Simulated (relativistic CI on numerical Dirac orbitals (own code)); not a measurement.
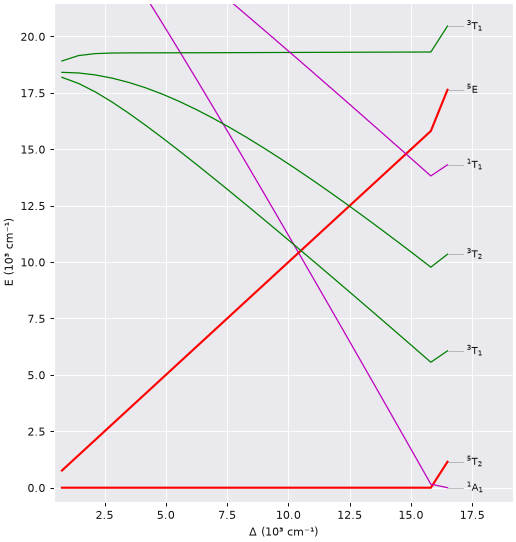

Energies of the terms of d⁴ in a tetrahedral field as Δ is swept, with B = 760 cm⁻¹, C = 3,830 cm⁻¹. Parametric ligand-field model of a d shell (Racah B and C, crystal field, no spin-orbit coupling), computed by exact diagonalisation. Parity subscripts are left off.

Question: Where does the ground state change, and which bands are spin-allowed?

Answer: The ground state changes: ⁵T₂ from Δ = 760 cm⁻¹, then ¹A₁ from Δ = 16,490 cm⁻¹. This is a change of spin, from S = 2.0 to S = 0.0, between Δ = 15,810 cm⁻¹ and Δ = 16,490 cm⁻¹. At Δ = 8,970 cm⁻¹ the lowest spin-allowed transitions from ⁵T₂ go to ⁵E at 8,970 cm⁻¹ (1110 nm).
